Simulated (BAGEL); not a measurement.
**B3LYP/cc-pVDZ (density fitting with qzvpp-jkfit) run of C3H3FS (SMILES C=C1SC1F)**

Aim: the energy change on altering one bond length of C3H3FS at B3LYP/cc-pVDZ (density fitting with qzvpp-jkfit), from 2 runs. 

Program for the calculation: BAGEL 1.2.2.

1 further run of the same task is left out (set aside as unsound or not needed). Runs told in other sessions of the task aren't counted.

## Step 1: Starting point

The species is C3H3FS (8 atoms), meant as a singlet with charge 0. As SMILES, `C=C1SC1F`. The coordinates come from a PBE0-D4/def2-TZVP relaxation.

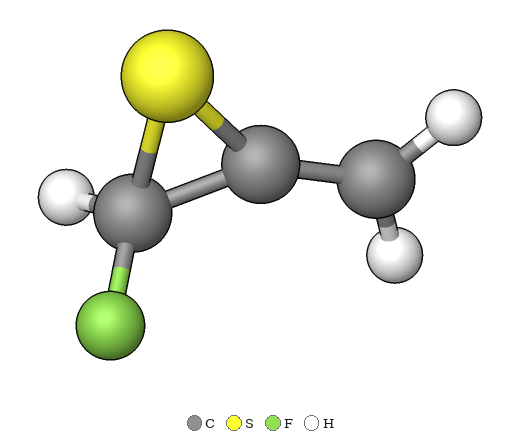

The structure, seen from a chosen angle (carbon grey, sulfur yellow, fluorine green, hydrogen white).

## Step 2: The energy at B3LYP/cc-pVDZ (density fitting with qzvpp-jkfit)

File input.json:

```json
{ "bagel": [

{
  "title": "molecule",
  "basis": "cc-pvdz.json",
  "df_basis": "qzvpp-jkfit",
  "angstrom": "true",
  "geometry": [
    { "atom": "C", "xyz": [   -0.031500,    1.391600,    0.301800 ] },
    { "atom": "C", "xyz": [    0.314700,    0.155900,   -0.000300 ] },
    { "atom": "S", "xyz": [    1.613000,   -0.867900,   -0.524600 ] },
    { "atom": "C", "xyz": [   -0.139400,   -1.203000,   -0.166100 ] },
    { "atom": "F", "xyz": [   -0.953200,   -1.501200,   -1.202400 ] },
    { "atom": "H", "xyz": [   -1.053900,    1.611100,    0.585100 ] },
    { "atom": "H", "xyz": [    0.679900,    2.206300,    0.267300 ] },
    { "atom": "H", "xyz": [   -0.337300,   -1.850000,    0.683400 ] }
  ]
},
{
  "title": "ks",
  "xc_func": "b3lyp"
},
{
  "title": "print",
  "file": "orbitals.molden",
  "orbitals": "true"
}

]}
```

The basis set cc-pVDZ is read from a file made from the Basis Set Exchange's data (not shown).

On the command line:

```
BAGEL_NUM_THREADS=1 BAGEL input.json > input.out
```

Standard output:

```text
* using 1 threads per process

  ===============================================================
  ===============================================================

  *** Geometry ***

  { "atom" : "C", "xyz" : [     -0.059526,      2.629743,      0.570319 ] },
  { "atom" : "C", "xyz" : [      0.594697,      0.294608,     -0.000567 ] },
  { "atom" : "S", "xyz" : [      3.048128,     -1.640093,     -0.991350 ] },
  { "atom" : "C", "xyz" : [     -0.263428,     -2.273341,     -0.313884 ] },
  { "atom" : "F", "xyz" : [     -1.801287,     -2.836857,     -2.272207 ] },
  { "atom" : "H", "xyz" : [     -1.991582,      3.044538,      1.105679 ] },
  { "atom" : "H", "xyz" : [      1.284825,      4.169303,      0.505124 ] },
  { "atom" : "H", "xyz" : [     -0.637405,     -3.495993,      1.291439 ] },

  Number of auxiliary basis functions:      484

  Since a DF basis is specified, we compute 2- and 3-index integrals:
    o Being stored without compression. Storage requirement is 0.031 GB

  Number of basis functions:       89
  Number of electrons      :       46

    * METHOD: MOLECULE                             0.41

  *** Kohn-Sham DFT ***

    * Removing 15327 points whose weight is below 1.00e-10
    * Grid points: 103921

  === Nuclear Repulsion ===
   208.5884852148

       - DIIS with orbital gradients will be used.

  === KS iteration (b3lyp / cc-pvdz.json) ===
      0       -577.78095353          0.11551792           0.60
      1       -495.47822438          0.16413954           0.57
      2       -519.99347205          0.19647591           0.58
      3       -595.67455407          0.09707540           0.58
      4       -611.68549040          0.05898226           0.58
      5       -604.69384271          0.11600673           0.57
      6       -613.51088130          0.03333042           0.58
      7       -612.80350193          0.04288627           0.58
      8       -613.83834514          0.01882760           0.58
      9       -613.83888466          0.02011475           0.58
     10       -614.10365212          0.00379625           0.57
     11       -614.11303071          0.00152195           0.58
     12       -614.11471815          0.00043860           0.58
     13       -614.11483343          0.00011531           0.58
     14       -614.11484328          0.00004349           0.58
     15       -614.11484430          0.00002035           0.57
     16       -614.11484456          0.00000598           0.57
     17       -614.11484457          0.00000272           0.58
     18       -614.11484457          0.00000116           0.58
     19       -614.11484458          0.00000044           0.58
     20       -614.11484458          0.00000019           0.57
     21       -614.11484458          0.00000004           0.57
     22       -614.11484458          0.00000003           0.58
     23       -614.11484458          0.00000001           0.57
    * SCF iteration converged.

    * Permanent dipole moment:
           (    0.098595,    -0.140609,    -0.518849) a.u.

    * METHOD: KS                                  14.84

    * METHOD: PRINT                                0.03

  ===============================================================
```

Run time: 16 s. Hardware: 1 thread of Arm Neoverse N1, shared host; peak memory 0.44 GiB.

## Step 3: The distorted shape

File dft.json:

```json
{ "bagel" : [

{
  "title" : "molecule",
  "basis" : "cc-pvdz.json",
  "df_basis" : "qzvpp-jkfit",
  "angstrom" : "true",
  "geometry" : [
    { "atom" : "C", "xyz" : [   -0.001818,    1.488641,    0.174386 ] },
    { "atom" : "C", "xyz" : [    0.344382,    0.252941,   -0.127714 ] },
    { "atom" : "S", "xyz" : [    1.642682,   -0.770859,   -0.652014 ] },
    { "atom" : "C", "xyz" : [   -0.109718,   -1.105959,   -0.293514 ] },
    { "atom" : "F", "xyz" : [   -0.923518,   -1.404159,   -1.329814 ] },
    { "atom" : "H", "xyz" : [   -1.024218,    1.708141,    0.457686 ] },
    { "atom" : "H", "xyz" : [    0.709582,    2.303341,    0.139886 ] },
    { "atom" : "H", "xyz" : [   -0.337300,   -1.850000,    0.683400 ] }
  ]
},
{ "title" : "ks", "xc_func" : "b3lyp" },
{ "title" : "print", "file" : "orbitals.molden", "orbitals" : "true" }

]}
```

The basis set cc-pVDZ is read from a file made from the Basis Set Exchange's data (not shown).

On the command line:

```
BAGEL_NUM_THREADS=1 BAGEL dft.json > dft.out
```

Standard output:

```text
* using 1 threads per process

  ===============================================================
  ===============================================================

  *** Geometry ***

  { "atom" : "C", "xyz" : [     -0.003436,      2.813124,      0.329542 ] },
  { "atom" : "C", "xyz" : [      0.650788,      0.477989,     -0.241344 ] },
  { "atom" : "S", "xyz" : [      3.104219,     -1.456712,     -1.232128 ] },
  { "atom" : "C", "xyz" : [     -0.207337,     -2.089960,     -0.554661 ] },
  { "atom" : "F", "xyz" : [     -1.745196,     -2.653476,     -2.512984 ] },
  { "atom" : "H", "xyz" : [     -1.935492,      3.227919,      0.864901 ] },
  { "atom" : "H", "xyz" : [      1.340916,      4.352684,      0.264346 ] },
  { "atom" : "H", "xyz" : [     -0.637405,     -3.495993,      1.291439 ] },

  Number of auxiliary basis functions:      484

  Since a DF basis is specified, we compute 2- and 3-index integrals:
    o Being stored without compression. Storage requirement is 0.031 GB

  Number of basis functions:       89
  Number of electrons      :       46

    * METHOD: MOLECULE                             0.41

  *** Kohn-Sham DFT ***

    * Removing 15130 points whose weight is below 1.00e-10
    * Grid points: 104118

  === Nuclear Repulsion ===
   207.7783835281

       - DIIS with orbital gradients will be used.

  === KS iteration (b3lyp / cc-pvdz.json) ===
      0       -577.80405046          0.11490381           0.60
      1       -495.86225868          0.16376571           0.58
      2       -520.02324848          0.19316051           0.58
      3       -596.83273981          0.10347057           0.58
      4       -608.22959279          0.08948681           0.58
      5       -613.73846871          0.02505344           0.58
      6       -613.20500965          0.03358126           0.58
      7       -613.93388625          0.01535818           0.58
      8       -614.05628882          0.00749790           0.58
      9       -614.07369318          0.00612608           0.58
     10       -614.10222998          0.00144428           0.58
     11       -614.10400897          0.00028359           0.58
     12       -614.10405073          0.00009974           0.58
     13       -614.10405390          0.00006862           0.58
     14       -614.10405630          0.00002041           0.58
     15       -614.10405649          0.00000716           0.58
     16       -614.10405651          0.00000543           0.58
     17       -614.10405653          0.00000083           0.58
     18       -614.10405653          0.00000033           0.58
     19       -614.10405653          0.00000008           0.58
     20       -614.10405653          0.00000009           0.59
     21       -614.10405653          0.00000001           0.59
    * SCF iteration converged.

    * Permanent dipole moment:
           (    0.081317,    -0.162878,    -0.494705) a.u.

    * METHOD: KS                                  13.77

    * METHOD: PRINT                                0.02

  ===============================================================
```

It took 14 s on 1 thread of Arm Neoverse N1, shared host; peak memory 0.44 GiB.

## Step 4: What came out

Level: B3LYP/cc-pVDZ (density fitting with qzvpp-jkfit).

| quantity | value |
| --- | --- |
| first shape: total energy | -614.11484 Eh |
| first shape: dipole moment | 1.39 D |
| first shape: HOMO energy | -6.47 eV |
| first shape: LUMO energy | -0.49 eV |
| first shape: HOMO–LUMO gap | 5.98 eV |
| distorted shape: total energy | -614.10406 Eh |
| distorted shape: dipole moment | 1.34 D |
| distorted shape: HOMO energy | -6.49 eV |
| distorted shape: LUMO energy | -0.55 eV |
| distorted shape: HOMO–LUMO gap | 5.94 eV |
| energy change with the C4–H8 bond stretched from 1.086 to 1.249 Å | 0.294 eV |

What this shows: With the C4–H8 bond stretched from 1.086 to 1.249 Å the energy rises by 0.29 eV (6.8 kcal/mol). The first shape isn't relaxed at this level, so the change isn't measured from a minimum.
